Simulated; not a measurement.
Single-point calculation, with input and output: Cr

Cr (Im-3m, 1 atom in the cell), computed with DFT, PBE, PAW with the program's default frozen-core files, scalar-relativistic, spin-polarised.

Its volume is 0.42 times that of the source entry. It belongs to a series of runs on one base structure; here: volume scaled by 0.418, to set the pressure. Figures and captions count atoms from 1; the log counts them from 0 in places.

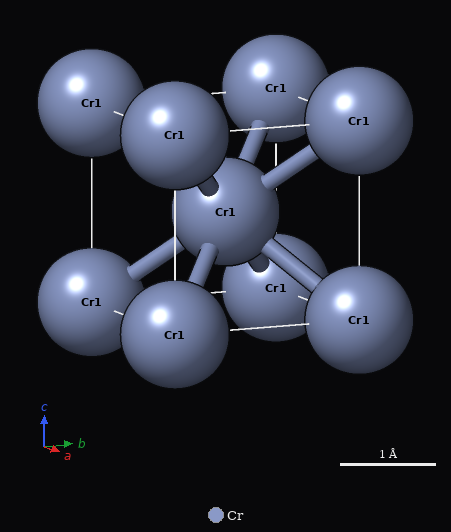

The structure as given in the input (ball-and-stick view of the cell 2 times as large as that of the calculation, set on its symmetry axes, seen slightly off an axis; atoms are numbered from 1 in the order of the input).

**Key numbers**

```tsv
quantity	value
outcome	converged
space group (tolerance 0.01 Å)	Im-3m (229)
electrons treated	14
free energy	−3365.1769 eV
Fermi energy	49.380 eV
net moment of the cell	0.00 μB
integrated absolute moment	0.00 μB
pressure	1188.02 GPa
largest force (length of the vector)	under 0.001 eV/Å
hardware	2 threads of Intel Xeon (Sapphire Rapids), 64 GiB of memory available, shared host
wall time	5 s (CPU time 9.2 s)
peak memory	0.4 GiB
```

Warnings of the run: some starting moments were not kept. The cell is under a pressure of 1188 GPa at this level, so it is not at its equilibrium volume.

**Input**
```yaml
crystal:
  lattice:
    - [-1.064904861, 1.064904861, 1.064904861]
    - [1.064904861, -1.064904861, 1.064904861]
    - [1.064904861, 1.064904861, -1.064904861]
  atoms:
    - { symbol: Cr, position: [0.0, 0.0, 0.0], spin: 2.0 }
magnetization:
  spin_polarized: true
kpoints:
  mp_grid: { grid: [25, 25, 25] }
scf:
  occupations: { method: fermi_dirac, width: 0.1 }
hamiltonian:
  xc: pbe
  pseudopotentials: { kind: paw }
output:
  forces: true
  stress: true
  eigenvalues: true
```

Launch command:
```bash
dft run input.yaml --threads 2 --pin off --max-ram 7168MiB --backend cpu --events-out ev --progress --plain --runs-dir out
```

**What the program printed**
```
Engine: dft, x86_64-unknown-linux-gnu
Pseudopotentials: kind: paw
Pseudopotential: Cr, paw, valence charge 14, recommended cutoff 420 eV (normal), Cr.paw
Functional definition: PBE
  parameter kappa = 0.804
  parameter beta = 0.06672455060314922
  exchange = pbe_x(kappa = kappa, mu = beta*pi^2/3)
  correlation = pbe_c(beta = beta)
Crystal: 1 atoms, lattice volume = 4.831 Å³
Basis set: ecut = 420 eV, 87 PW (Γ), exchange–correlation on 30×30×30 points (8 copies of the dense FFT grid, shifted against one another)
Bands: 12, of which v1, the nominal top of the filled ones, is band 7 counted from 1 (6 counted from 0)
Symmetry: 48 space group operations
Space group: Im-3m (ITA 229), of the structure as read, at distance tolerance 1.7e-5 Å
Magnetic group: BNS 229.140 (UNI 1642), of the structure as read, at distance tolerance 1.7e-5 Å
k-points: 455 of 15625
Non-local potential: Cr, projectors of the file, l = 0: 3, l = 1: 2, l = 2: 3, l = 3: 1
PAW form: soft (Blöchl's): semilocal exchange-correlation on the pseudo side does not see the compensation charge
PAW one-centre angular grid: Cr, 590 points (default); XC on 64 Gauss nodes
Initial density: superposition of atomic densities (chi_scale 0.1, normalization cell)
Starting moments: Σ|m| = 2 μB on 1 of 1 site
Initial wavefunctions: pseudopotential atomic-orbital guess
Functional: x = pbe(κ = 0.804, μ = 0.2195149727645171), c = pbe(β = 0.06672455060314922)
iter 1 solved again at ethr=2.78e-3 eV; its pass at ethr=3.10e-3 eV (dr2=3.89e-1 eV) is discarded
SCF iter   1: F=—  HF=-3350.867135 eV  |F-HF|=—  |Δ(HF+E_count)|=         —  Δρ=2.94e-1 (↑2.94e-1 ↓2.43e-1)  dr2=3.91e-1  dr2_m=2.98e0  M=0.134 μB ∫|m|=0.134 μB  β_m=0.30  ethr=2.78e-3  ⟨swp⟩=1.0  Hψ=71270  notcnv=0
Mixer restart at iter 1: flushing history
preconditioner: auto → none  [metal: Δε(μ)=0.024 eV  Ē_g=42.381 eV  σ=0.100 eV  W_gap=0.06  n_scr=0 (ndim 8)  ℏωp=58.5 eV  f_vac=0.000  D(μ)=0.40/eV (n_scr^D=0)]
SCF iter   2: F=—  HF=-3355.928743 eV  |F-HF|=—  |Δ(HF+E_count)|=    5.06e0  Δρ=1.88e-1 (↑1.79e-1 ↓1.88e-1)  dr2=4.23e-2  dr2_m=1.43e0  M=0.139 μB ∫|m|=0.139 μB  β_m=0.59  ethr=2.78e-3  ⟨swp⟩=2.0  Hψ=15167  notcnv=0
SCF iter   3: F=—  HF=-3364.710810 eV  |F-HF|=—  |Δ(HF+E_count)|=    8.78e0  Δρ=6.38e-2 (↑6.38e-2 ↓2.96e-2)  dr2=1.08e-1  dr2_m=5.76e-2  M=0.030 μB ∫|m|=0.030 μB  β_m=0.55  ethr=3.02e-4  ⟨swp⟩=3.3  Hψ=26143  notcnv=0
SCF iter   4: F=—  HF=-3365.149610 eV  |F-HF|=—  |Δ(HF+E_count)|=   4.39e-1  Δρ=1.07e-2 (↑1.07e-2 ↓6.40e-3)  dr2=1.22e-3  dr2_m=2.23e-3  M=0.010 μB ∫|m|=0.010 μB  β_m=0.70  ethr=3.02e-4  ⟨swp⟩=2.5  Hψ=25507  notcnv=0  defer=43
SCF iter   5: F=—  HF=-3365.177699 eV  |F-HF|=—  |Δ(HF+E_count)|=   2.81e-2  Δρ=4.82e-3 (↑4.82e-3 ↓3.12e-3)  dr2=1.48e-3  dr2_m=6.05e-5  M=-0.000 μB ∫|m|=0.000 μB  β_m=0.81  ethr=8.71e-6  ⟨swp⟩=2.0  Hψ=22827  notcnv=0  defer=63
SCF iter   6: F=—  HF=-3365.176905 eV  |F-HF|=—  |Δ(HF+E_count)|=   7.94e-4  Δρ=3.74e-4 (↑3.74e-4 ↓1.36e-4)  dr2=3.74e-6  dr2_m=1.62e-6  M=-0.000 μB ∫|m|=0.000 μB  β_m=0.87  ethr=8.71e-6  ⟨swp⟩=2.7  Hψ=17103  notcnv=0  defer=60
SCF iter   7: F=—  HF=-3365.176902 eV  |F-HF|=—  |Δ(HF+E_count)|=   2.75e-6  Δρ=4.49e-5 (↑4.49e-5 ↓2.02e-5)  dr2=9.80e-8  dr2_m=7.86e-9  M=0.000 μB ∫|m|=0.000 μB  β_m=0.93  ethr=2.67e-8  ⟨swp⟩=2.2  Hψ=15911  notcnv=0  defer=60
SCF iter   8: F=—  HF=-3365.176902 eV  |F-HF|=—  |Δ(HF+E_count)|=   2.96e-7  Δρ=9.85e-6 (↑9.85e-6 ↓5.02e-6)  dr2=5.01e-9  dr2_m=4.51e-10  M=-0.000 μB ∫|m|=0.000 μB  β_m=0.97  ethr=7.00e-10  ⟨swp⟩=1.3  Hψ=11770  notcnv=0  defer=60
SCF iter   9: F=—  HF=-3365.176902 eV  |F-HF|=—  |Δ(HF+E_count)|=   2.41e-9  Δρ=1.86e-6 (↑1.86e-6 ↓9.02e-7)  dr2=1.51e-10  dr2_m=2.70e-11  M=-0.000 μB ∫|m|=0.000 μB  β_m=0.98  ethr=3.58e-11  ⟨swp⟩=2.4  Hψ=15558  notcnv=0  defer=60
SCF iter  10: F=-3365.176902 eV  HF=-3365.176902 eV  |F-HF|=0.00e0  |Δ(HF+E_count)|=  8.41e-11  Δρ=9.27e-8 (↑9.27e-8 ↓6.62e-8)  dr2=5.21e-13  dr2_m=3.39e-14  M=-0.000 μB ∫|m|=0.000 μB  ethr=1.08e-12  ⟨swp⟩=1.5  Hψ=33675  notcnv=0
SCF 1 converged in 10 iterations: F = -3365.176902 eV  dr2 = 5.21e-13
  greatest PAW one-centre occupation: 1.009 electrons in one spin orbital (limit 2), on the Cr atom at site 0 (counted from 0), in its partial waves of l = 1
```

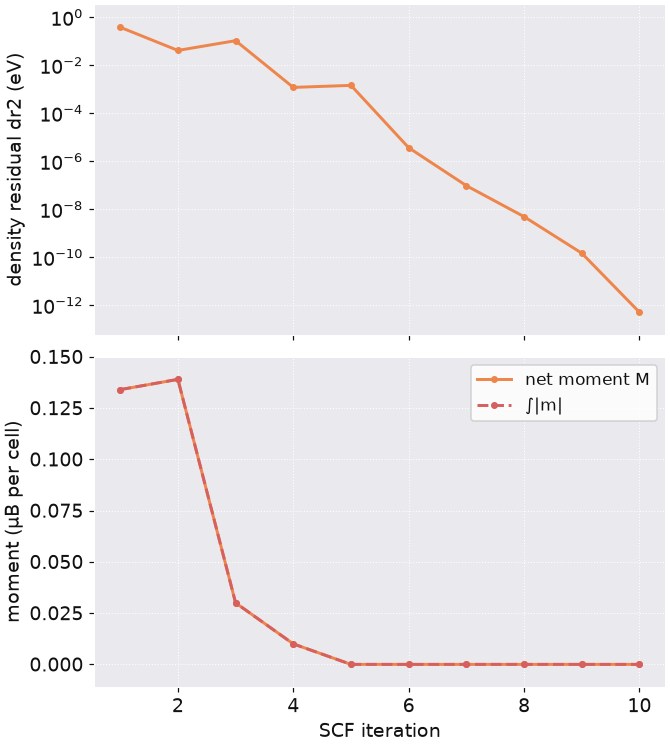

Convergence of the self-consistent field: density residual dr2 and magnetic moment against the SCF iteration. The residual comes down, with one marked jump up, by a factor of about 2.5, at step 3. The net moment goes from 0.1 to 0.0 μB per cell, and ∫|m| falls to zero.

```
the search or the solves at the SCF's close seem to have found levels that the self-consistency loop had missed (the run counts 2). By its estimate they hold under 1e-12 electrons; where the run keeps them, the occupations were computed again with them
WARN: the starting moments were not kept: the SCF closed with an absolute magnetisation of 6.6e-8 μB, where they sum to 2 μB in size (1 site). That is at most 0.1 of that sum. Measured as dr2_m measures the in/out step, that magnetisation stands 5.0e-15 eV from none, at or under the dr2_threshold of 1.0e-7 eV: it is no larger than a step whose dr2_m would equal this threshold. The system may hold no moment; this SCF shows only that its start led to no more than that. To try another start: raise the starting moments (crystal.atoms[].spin, magnetization.per_species, magnetization.initial_magnetization, or on a non-collinear deck that types none of these the spinor_matrix: blocks that start its atoms; where the total moment is fixed, keep their sum and leave initial_magnetization as it is; typed ones take the place of any that the run laid by itself, positive ones on a crystal's lanthanoids without a Hubbard term where scf.initial_density.shell_occupations: [] is typed) or, if the notice of its spin-set hold's release reads "site moments contracting" or "site moments show no strong build", lengthen the hold (scf.mixing.spin_hold: { on: { confirm: 4 } }). Each may lead to a state that holds a moment. A second SCF, from the converged charge density, with the starting moments and any scf.initial_density.shell_occupations laid on it anew, would have followed, and was not run: the deck does not ask for one (magnetization.retry_lost_moments is false, the default). To let it run, set magnetization.retry_lost_moments: true and run the deck again, where that key's refused combinations let it; where memory then withholds it, that run's warning says so.
SCF converged after 10 iterations
Magnetization: -0.0000 μB (7.0000 up, 7.0000 down)
Absolute magnetization: 0.0000 μB (∫|ρ↑−ρ↓|, with the PAW one-centre terms)
Spin contamination: 0.0000 ħ² per cell (⟨S²⟩ above its minimum at these occupations)
Per-site moments (μB) at R_I (Å): [(-5.3248711116066417e-8, 0.7608435963476177)]
Free energy (F): -3365.176902 eV
Harris-Foulkes:  -3365.176902 eV  (|F-HF|=0.00e0)
Internal energy: -3365.157994 eV  (E = F + TS)
E sigma→0 (E₀):  -3365.167448 eV
Entropy (-TS):   -0.018908 eV (-18.908 meV/atom)
Fermi energy:    49.379777 eV
--- Per-component energies (eV) ---
  E_band       = 238.398036
  E_kinetic    = 388.589274
  E_local      = -381.563972  (includes V_loc(G=0)·N_el)
  E_nonlocal   = 112.892178
  E_hartree    = 295.200223
  E_xc         = -148.186079
  E_vxc        = -190.020591  (∫ρ·V_xc dr)
  E_paw        = -1220.813601  (= ΣΔE_a)
  E_vpaw       = -281.899606  (= ΣTr[D̂ρ^β])
  E_aug_tail   = 0.000331  (compensation charges beyond the density's cutoff)
  E_ewald      = -2411.276347
  E_smearing   = -0.018908  (= −TS)
  E_closure    = 0.000000  (closes the sum)
  Σ components = -3365.176902   (vs F -3365.176902, Δ=0.00e0)
--- Forces (eV/Å), atoms counted from 1 ---
  atom   1  Cr    -0.00000000     0.00000000     0.00000000
  max |Σ_I F_I| component: 1.48e-31 eV/Å
--- Stress (GPa, compression-positive) ---
     1188.019479      -0.000000       0.000000
        0.000000    1188.019479       0.000000
        0.000000       0.000000    1188.019479
  P = ⅓ Tr σ = 1188.0195 GPa (11880.195 kbar)
--- Band table (eV; the first three rows and the last of 910) ---
  k-point 0 ↑: bands = ["-27.4384", "8.3490", "8.3490", "8.3490", "43.1478", "45.2582", "45.2582", "45.2582", "51.0331", "51.0331", "77.5361", "77.5361"]
  k-point 1 ↑: bands = ["-27.3900", "8.1919", "8.3013", "8.3443", "43.3037", "45.1614", "45.2582", "45.4189", "50.8900", "51.0377", "77.6349", "77.7712"]
  k-point 2 ↑: bands = ["-27.2464", "7.7343", "8.1628", "8.3305", "43.6697", "44.8828", "45.3202", "45.8937", "50.5333", "51.0550", "77.8977", "78.3910"]
  k-point 454 ↓: bands = ["-21.4938", "2.4846", "2.5226", "2.5226", "34.7290", "34.8008", "55.8958", "55.8958", "55.9714", "73.2237", "73.5744", "73.5744"]
```
